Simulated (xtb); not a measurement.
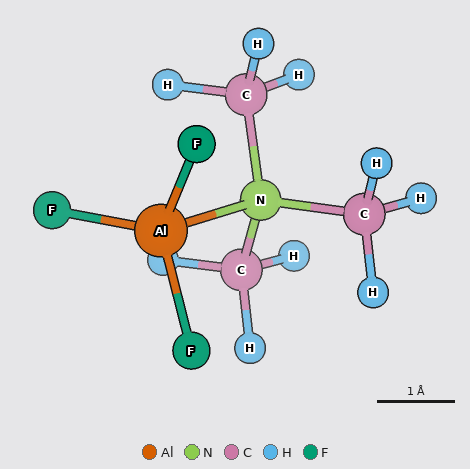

Figure 1. The input geometry (ball-and-stick view, seen at a tilt). Sticks mark near contacts. Bond lengths as drawn: Al–F 1.65 Å, Al–N 2.01 Å, C–H 1.09 Å and C–N 1.46 Å.

# Frequency calculation of C3H9AlF3N (part 1 of 2)

- system: C3H9AlF3N (Al(NMe3)F3)
- method: GFN2-xTB (xtb 6.7.1)

The geometry was optimised with GFN2-xTB.

### The input (coord)
```
$coord
      0.038758282816      0.025945939691     -3.549661552497  al
     -0.002910178232     -0.001814137080      0.256360246067  n
      1.210501863652      2.295507015367      1.175749800220  c
     -2.619311586821     -0.100930272316      1.116506886213  c
      1.371128584245     -2.219615614202      1.144361449290  c
      1.230362885221      2.357697902128      3.242505468200  h
      0.198081092383      3.932727935220      0.449093413517  h
      3.140970483524      2.370737012388      0.467707215845  h
     -3.633111858161      1.535119017340      0.389000122754  h
     -3.514682721930     -1.794465030683      0.365605313331  h
     -2.729936154157     -0.119411793815      3.181259444501  h
      0.477987325963     -3.914322002766      0.393403184625  h
      3.302107430171     -2.147069028277      0.437490495112  h
      1.395260386856     -2.309642166779      3.210058870641  h
      3.114986749311      0.131279273878     -4.058886051300  f
     -1.578280362026      2.638341128896     -4.091823977652  f
     -1.401950017337     -2.680047384467     -4.128692534344  f
$end
```

### File detailed.inp
```
$hess
   sccacc=0.005
$end
```

Machine: 1 thread of Intel Xeon @ 2.50GHz (Skylake/Cascade Lake), 189 GiB of memory available, shared host.

Run as:
```bash
xtb coord --gfn2 --hess -I detailed.inp --parallel 1 > xtb.out 2> xtb.err
```

### The program's output
```
* xtb version 6.7.1
   ID    Z sym.   atoms
    1   13 al     1
    2    7 n      2
    3    6 c      3-5
    4    1 h      6-14
    5    9 f      15-17

           -------------------------------------------------
          |                Calculation Setup                |
           -------------------------------------------------

          program call               : xtb coord --gfn2 --hess -I detailed.inp --parallel 1
          coordinate file            : coord
          omp threads                :                     1

           -------------------------------------------------
          |                 G F N 2 - x T B                 |
           -------------------------------------------------

      * Hamiltonian:
        H0-scaling (s, p, d)           1.850000    2.230000    2.230000
        zeta-weighting                 0.500000
      * Dispersion:
        s8                             2.700000
        a1                             0.520000
        a2                             5.000000
        s9                             5.000000
      * Repulsion:
        kExp                           1.500000    1.000000
        rExp                           1.000000
      * Coulomb:
        alpha                          2.000000
        third order                    shell-resolved
        anisotropic                    true
        a3                             3.000000
        a5                             4.000000
        cn-shift                       1.200000
        cn-exp                         4.000000
        max-rad                        5.000000

          ...................................................
          :                      SETUP                      :
          :.................................................:
          :  # basis functions                  47          :
          :  # atomic orbitals                  46          :
          :  # shells                           26          :
          :  # electrons                        50          :
          :  max. iterations                   250          :
          :  Hamiltonian                  GFN2-xTB          :
          :  restarted?                      false          :
          :  GBSA solvation                  false          :
          :  PC potential                    false          :
          :  electronic temp.          300.0000000     K    :
          :  accuracy                    1.0000000          :
          :  -> integral cutoff          0.2500000E+02      :
          :  -> integral neglect         0.1000000E-07      :
          :  -> SCF convergence          0.1000000E-05 Eh   :
          :  -> wf. convergence          0.1000000E-03 e    :
          :  Broyden damping             0.4000000          :
          :  net charge                          0          :
          :  unpaired electrons                  0          :
          ...................................................

 iter      E             dE          RMSdq      gap      omega  full diag
   1    -29.6298022 -0.296298E+02  0.680E+00    7.89       0.0  T
   2    -29.7054472 -0.756449E-01  0.742E+00    8.65       1.0  T
   3    -29.7110286 -0.558142E-02  0.639E+00    8.74       1.0  T
   4    -29.7212928 -0.102642E-01  0.544E-01    8.96       1.0  T
   5    -29.7221890 -0.896236E-03  0.710E-01    9.35       1.0  T
   6    -29.7238895 -0.170050E-02  0.201E-01    9.22       1.0  T
   7    -29.7239708 -0.812708E-04  0.467E-02    9.18       1.0  T
   8    -29.7239716 -0.839686E-06  0.897E-03    9.17       2.7  T
   9    -29.7239717 -0.718592E-07  0.245E-03    9.17       9.9  T
  10    -29.7239717  0.202714E-09  0.924E-04    9.17      26.3  T
  11    -29.7239717 -0.768370E-09  0.381E-04    9.17      63.7  T

   *** convergence criteria satisfied after 11 iterations ***

         #    Occupation            Energy/Eh            Energy/eV
      -------------------------------------------------------------
         1        2.0000           -0.7874954             -21.4288
       ...           ...                  ...                  ...
        19        2.0000           -0.4767422             -12.9728
        20        2.0000           -0.4767317             -12.9725
        21        2.0000           -0.4753521             -12.9350
        22        2.0000           -0.4680005             -12.7349
        23        2.0000           -0.4679920             -12.7347
        24        2.0000           -0.4644821             -12.6392
        25        2.0000           -0.4375282             -11.9057 (HOMO)
        26                         -0.1003720              -2.7313 (LUMO)
        27                         -0.0421216              -1.1462
        28                          0.0000578               0.0016
        29                          0.0001105               0.0030
        30                          0.0293943               0.7999
       ...                                ...                  ...
        46                          1.0968346              29.8464
      -------------------------------------------------------------
                  HL-Gap            0.3371562 Eh            9.1745 eV
             Fermi-level           -0.2689501 Eh           -7.3185 eV

 SCC (total)                   0 d,  0 h,  0 min,  0.036 sec
 SCC setup                      ...        0 min,  0.000 sec (  0.586%)
 Dispersion                     ...        0 min,  0.000 sec (  0.567%)
 classical contributions        ...        0 min,  0.000 sec (  0.203%)
 integral evaluation            ...        0 min,  0.004 sec ( 11.383%)
 iterations                     ...        0 min,  0.018 sec ( 50.860%)
 molecular gradient             ...        0 min,  0.013 sec ( 35.337%)
 printout                       ...        0 min,  0.000 sec (  0.975%)

         :::::::::::::::::::::::::::::::::::::::::::::::::::::
         ::                     SUMMARY                     ::
         :::::::::::::::::::::::::::::::::::::::::::::::::::::
         :: total energy             -29.498020234627 Eh    ::
         :: gradient norm              0.000032827506 Eh/a0 ::
         :: HOMO-LUMO gap              9.174486055259 eV    ::
         ::.................................................::
         :: SCC energy               -29.723932090029 Eh    ::
         :: -> isotropic ES            0.103166655385 Eh    ::
         :: -> anisotropic ES          0.002532626915 Eh    ::
         :: -> anisotropic XC          0.008514356552 Eh    ::
         :: -> dispersion             -0.011158450630 Eh    ::
         :: repulsion energy           0.225911855402 Eh    ::
         :: add. restraining           0.000000000000 Eh    ::
         :: total charge              -0.000000000000 e     ::
         :::::::::::::::::::::::::::::::::::::::::::::::::::::

           -------------------------------------------------
          |                Numerical Hessian                |
           -------------------------------------------------
step length          :   0.00500
SCC accuracy         :   0.00500
Hessian scale factor :   1.00000
frozen atoms in %    :   0.00000    0
RMS gradient         :   0.00003
estimated CPU  time      0.04 min

writing file <hessian>.

 projected vibrational frequencies (cm⁻¹)
eigval :       -0.00    -0.00    -0.00    -0.00     0.00     0.00
eigval :       55.44   118.97   118.98   160.48   160.52   203.45
eigval :      213.94   229.43   229.44   266.82   266.89   333.09
eigval :      423.84   423.89   517.20   619.02   829.30   829.39
eigval :      892.84  1024.90  1039.29  1039.31  1086.63  1086.64
eigval :     1234.83  1256.69  1256.71  1410.12  1410.14  1434.11
eigval :     1454.29  1467.83  1467.84  1472.79  1472.80  1487.33
eigval :     2950.56  2950.60  2955.44  3019.32  3022.43  3022.47
eigval :     3025.64  3026.58  3026.62
           -------------------------------------------------
          |                Property Printout                |
           -------------------------------------------------

    * Orbital Energies and Occupations

         #    Occupation            Energy/Eh            Energy/eV
      -------------------------------------------------------------
         1        2.0000           -0.7874978             -21.4289
       ...           ...                  ...                  ...
        13        2.0000           -0.5075309             -13.8106
        14        2.0000           -0.4940480             -13.4437
        15        2.0000           -0.4940467             -13.4437
        16        2.0000           -0.4899440             -13.3321
        17        2.0000           -0.4832162             -13.1490
        18        2.0000           -0.4832143             -13.1489
        19        2.0000           -0.4767426             -12.9728
        20        2.0000           -0.4767320             -12.9725
        21        2.0000           -0.4753525             -12.9350
        22        2.0000           -0.4680008             -12.7349
        23        2.0000           -0.4679922             -12.7347
        24        2.0000           -0.4644823             -12.6392
        25        2.0000           -0.4375276             -11.9057 (HOMO)
        26                         -0.1003770              -2.7314 (LUMO)
        27                         -0.0421230              -1.1462
        28                          0.0000553               0.0015
        29                          0.0001080               0.0029
        30                          0.0293923               0.7998
        31                          0.0374260               1.0184
        32                          0.0374536               1.0192
        33                          0.0640212               1.7421
        34                          0.0640266               1.7423
        35                          0.1099881               2.9929
        36                          0.1865737               5.0769
       ...                                ...                  ...
        46                          1.0968316              29.8463
      -------------------------------------------------------------
                  HL-Gap            0.3371507 Eh            9.1743 eV
             Fermi-level           -0.2689523 Eh           -7.3186 eV

     #   Z          covCN         q      C6AA      α(0)
     1  13 al       2.976     0.522    90.067    19.340
     2   7 n        3.483    -0.031    21.832     6.940
     3   6 c        3.784    -0.066    21.778     6.647
     4   6 c        3.784    -0.066    21.778     6.647
     5   6 c        3.784    -0.066    21.778     6.647
     6   1 h        0.924     0.050     2.314     2.379
     7   1 h        0.925     0.083     1.953     2.186
     8   1 h        0.925     0.082     1.953     2.186
     9   1 h        0.925     0.082     1.954     2.186
    10   1 h        0.925     0.083     1.953     2.185
    11   1 h        0.924     0.050     2.314     2.379
    12   1 h        0.925     0.082     1.954     2.186
    13   1 h        0.925     0.083     1.953     2.185
    14   1 h        0.924     0.050     2.314     2.379
    15   9 f        0.672    -0.314    12.497     4.173
    16   9 f        0.672    -0.314    12.496     4.173
    17   9 f        0.672    -0.314    12.497     4.173

 Mol. C6AA /au·bohr⁶  :       2587.902307
 Mol. C8AA /au·bohr⁸  :      74654.418393
 Mol. α(0) /au        :         78.992294

Wiberg/Mayer (AO) data.
largest (>0.10) Wiberg bond orders for each atom

 ---------------------------------------------------------------------------
     #   Z sym  total        # sym  WBO       # sym  WBO       # sym  WBO
```

The xtb run behind this (17 atoms in its input) took 2.9 s on one thread of Intel Xeon at 2.5 GHz (Skylake/Cascade Lake). The machine was shared with other jobs, which can slow a run.
